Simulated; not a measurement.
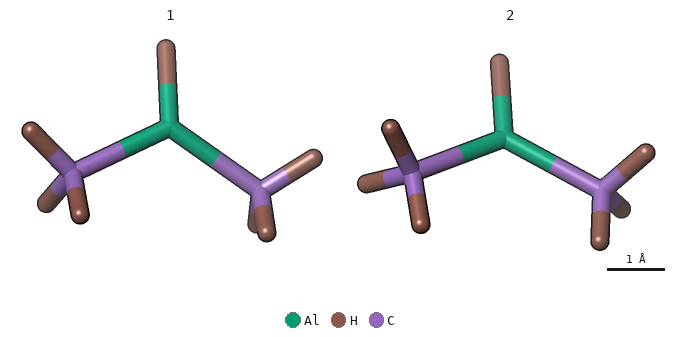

Two geometries of C$_{2}$H$_{7}$Al, drawn at one scale. One is the start of a relaxation, the other its converged end. The picture is a stick view, seen at a tilt.

Method: RKS PBE0-D4/def2-TZVP. Set-up: force threshold 0.005 eV/Å; at most 200 steps.

> Which one is relaxed?

Structure 2 is the relaxed one. After 27 accepted moves (29 points after the start) the energy has fallen by 8.65 kJ/mol. Largest force component: 1 eV/Å at the start, 0.0014 eV/Å at the end. The line search rejected the trial steps at points 8, 23 of the run, counted from 0. The forces were under the threshold at step 21 (counted from 0), but the run went on from there. The atom that moves furthest after the best rigid fit is an H atom (0.51 Å). By element the largest moves are H 0.51 Å, Al 0.38 Å, C 0.04 Å. Among the contacts that change: Al–C 1.969 → 1.954 Å, Al–H 1.605 → 1.595 Å. Bond angles that change, for instance: C–Al–C 119.8° → 123.0°, Al–C–H 113.0° → 110.7°. Among other motions, groups turn about Al–C by about 30°, Al–C by about 30°. Cost: 36 s on 4 threads of Arm Neoverse V1, with other jobs on the host.
